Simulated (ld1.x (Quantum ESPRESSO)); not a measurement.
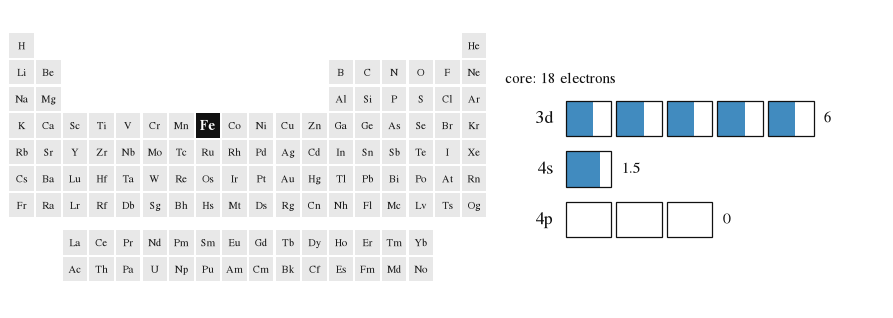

Left, the place of iron in the periodic table; right, the valence shells of the reference configuration: a box for each of the 2l + 1 orbitals, shaded by the share of the shell that is filled, with the electron count at the right.

**Pseudopotential generation, with input and output: Fe**

System: iron (Fe, Z = 26), core [Ar], reference valence 3d6 4s1.5 4p0 (an ion of charge +0.5), valence charge 8.
Method: RRKJ potential, PBE, scalar-relativistic, made with ld1.x (Quantum ESPRESSO) 7.5.

**The input**
```
 &input
   title='Fe', zed=26., rel=1, dft='PBE', iswitch=3,
   config='[Ar] 3d6 4s1.5 4p0 4f-2',
   nld=4, rlderiv=3.55, eminld=-3.0, emaxld=5.0, deld=0.02
 /
 &inputp
   pseudotype=2, tm=.false., lloc=-1, rcloc=1.00,
   nlcc=.true., new_core_ps=.true., rcore=0.75,
   file_pseudopw='Fe.UPF', file_wfcaegen='ae.wfc', file_wfcncgen='nc.wfc', file_beta='beta', file_chi='chi'
 /
4
4S  1  0   1.50   0.00  2.00  2.00  0.0
4P  2  1   0.00   0.00  3.25  3.25  0.0
3D  3  2   6.00   0.00  1.10  1.10  0.0
4F  4  3  -2.00   0.15  2.85  2.85  0.0
 &test
   configts(1)='3d6 4s1.5 4p0'
 /
```

Hardware: 1 CPU thread, shared host.

Launched with:
```bash
ld1.x < Fe.in > Fe.out
```

**The program's output**
```
     Program LD1 v.7.5
     --------------------------- All-electron run ----------------------------

     Fe
     scalar relativistic calculation

     atomic number is 26.00
     dft =PBE   lsd =0 sic =0 latt =0  beta=0.20 tr2=1.0E-14
     Exchange-correlation= PBE
                           (   1   4   3   4   0   0   0)
     mesh =1191 r(mesh) = 101.18024 a.u. xmin = -7.00 dx = 0.01250
     1 Ry =  13.60569312 eV, c = 137.03599908

     n l     nl                  e(Ry)          e(Ha)          e(eV)
     1 0     1S 1( 2.00)      -514.7122      -257.3561     -7003.0163
     2 0     2S 1( 2.00)       -60.5434       -30.2717      -823.7350
     2 1     2P 1( 6.00)       -51.6306       -25.8153      -702.4695
     3 0     3S 1( 2.00)        -7.2092        -3.6046       -98.0861
     3 1     3P 1( 6.00)        -4.7126        -2.3563       -64.1185
     3 2     3D 1( 6.00)        -0.8486        -0.4243       -11.5462
     4 0     4S 1( 1.50)        -0.6387        -0.3193        -8.6899
     4 1     4P 1( 0.00)        -0.3070        -0.1535        -4.1771

     final scf error:  8.8E-15 reached in  28 iterations

     Etot =   -2544.646255 Ry,   -1272.323128 Ha,  -34621.676053 eV

     Ekin =    2575.096941 Ry,    1287.548471 Ha,   35035.978747 eV
     Encl =   -6077.433887 Ry,   -3038.716943 Ha,  -82687.700439 eV
     Eh   =    1068.600126 Ry,     534.300063 Ha,   14539.045379 eV
     Exc  =    -110.909435 Ry,     -55.454718 Ha,   -1508.999740 eV

     normalization and overlap integrals

     s(1S/1S) =  1.000000  <r> =   0.0585  <r2> =    0.0046  r(max) =   0.0385
     s(2S/2S) =  1.000000  <r> =   0.2669  <r2> =    0.0841  r(max) =   0.2213
     s(2P/2P) =  1.000000  <r> =   0.2355  <r2> =    0.0682  r(max) =   0.1790
     s(3S/3S) =  1.000000  <r> =   0.8108  <r2> =    0.7591  r(max) =   0.6990
     s(3P/3P) =  1.000000  <r> =   0.8579  <r2> =    0.8688  r(max) =   0.7167
     s(3D/3D) =  1.000000  <r> =   1.1268  <r2> =    1.7008  r(max) =   0.7078
     s(4S/4S) =  1.000000  <r> =   2.8351  <r2> =    9.2738  r(max) =   2.3500
     s(4P/4P) =  1.000000  <r> =   3.8032  <r2> =   16.9284  r(max) =   3.0174

     ------------------------ End of All-electron run ------------------------

     --------------------- Generating NC pseudopotential ---------------------

      Generating local potential from pseudized AE potential:
      Matching radius rcloc =   1.0000

      Local pseudo, rcloc= 0.992 Estimated cut-off energy=    25.00 Ry

      Computing core charge for nlcc:

       r > 0.75 : true rho core
      Core charge pseudized with two Bessel functions
      Integrated core pseudo-charge :   9.40

      Wfc   4S  rcut= 1.998  Estimated cut-off energy=       30.31 Ry
     l=   0 Node at 0.16192913
      This function has    1 nodes for 0 < r <    1.998

 %%%%%%%%%%%%%%%%%%%%%%%%%%%%%%%%%%%%%%%%%%%%%%%%%%%%%%%%%%%%%%%%%%%%%%%%%%%%%%
     Error in routine compute_phi (1):
     phi has nodes before r_c
 %%%%%%%%%%%%%%%%%%%%%%%%%%%%%%%%%%%%%%%%%%%%%%%%%%%%%%%%%%%%%%%%%%%%%%%%%%%%%%

     stopping ...
```

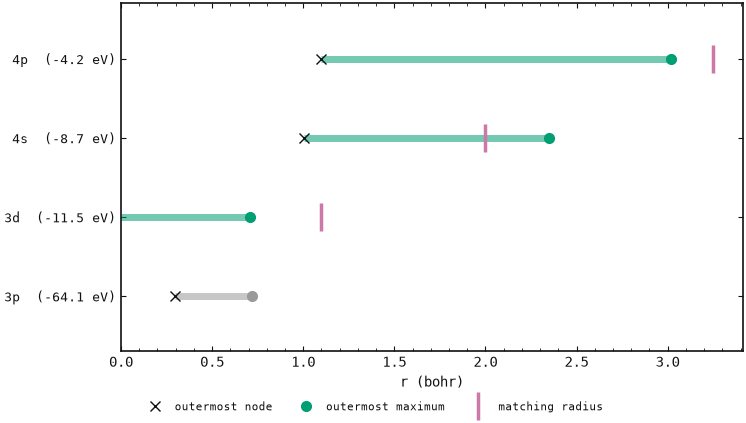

Outer shells of the all-electron reference atom: each bar runs from the outermost node (or the nucleus) to the outermost maximum of u(r); the tick is the radius chosen for the pseudo-wave. Shells without a tick have no pseudo-wave of their own. Levels, nodes and maxima are from ld1.x, scalar-relativistic.

- Radii against the shells: 3d: 1.10 bohr, outside the maximum; 4s: 2.00 bohr, between node and maximum; 4p: 3.25 bohr, outside the maximum.

**Outcome**

```
quantity                value
 outcome  ended with an error
```

**What went wrong**

The generator stopped with the message “compute_phi: phi has nodes before r_c”. In words: the RRKJ expansion in Bessel functions gave a pseudo-wave with a node inside its radius.

Cost: the run behind this lasted 0.1 s of wall time on one thread (processor not recorded).
